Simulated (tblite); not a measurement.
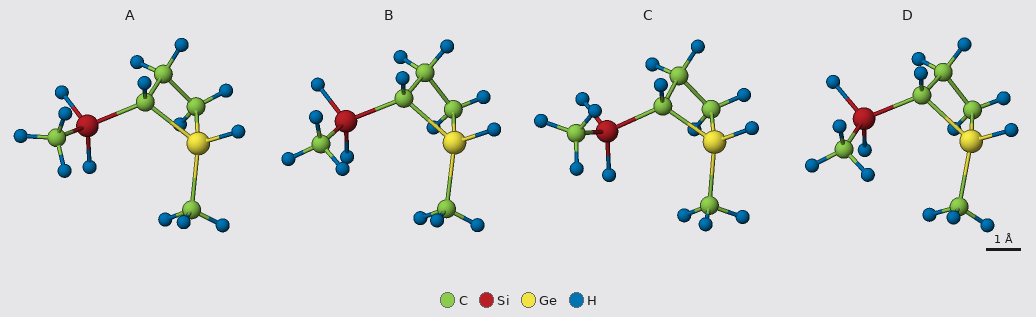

4 geometries from one relaxation of C5H14GeSi, in shuffled order. Style: ball-and-stick. Shown at a tilt.

All numbers below come from tblite 0.8.0, GFN2-xTB geometry optimisation, gas phase. 

Q: Put them in the order of the run, from the start to the converged end.

A: C, A, B, D. They are steps 0, 53, 77, 157, at +83.7 kJ/mol, +6.35 kJ/mol, +1.59 kJ/mol relative to the last. The atom that moves furthest after the best rigid fit is an H atom (1.39 Å). By element the largest moves are H 1.39 Å, C 0.55 Å, Si 0.38 Å, Ge 0.07 Å. Near-neighbour distances that change, for instance: C–Ge 1.878 → 2.011 Å, C–Ge 1.918 → 1.988 Å, C–H 1.129 → 1.090 Å, C–C 1.503 → 1.538 Å. Among the angles between lasting bonds that change: Ge–C–H 110.7° → 121.7°, H–C–H 116.2° → 108.0°, C–Ge–C 111.9° → 120.0°. Among other motions, torsion angles change about C–Si by about 45°, C–Si by about 30°. The energy falls by 83.7 kJ/mol in 157 geometry steps. The run took 2.2 s on 1 thread of Arm Neoverse N1, on a shared host.
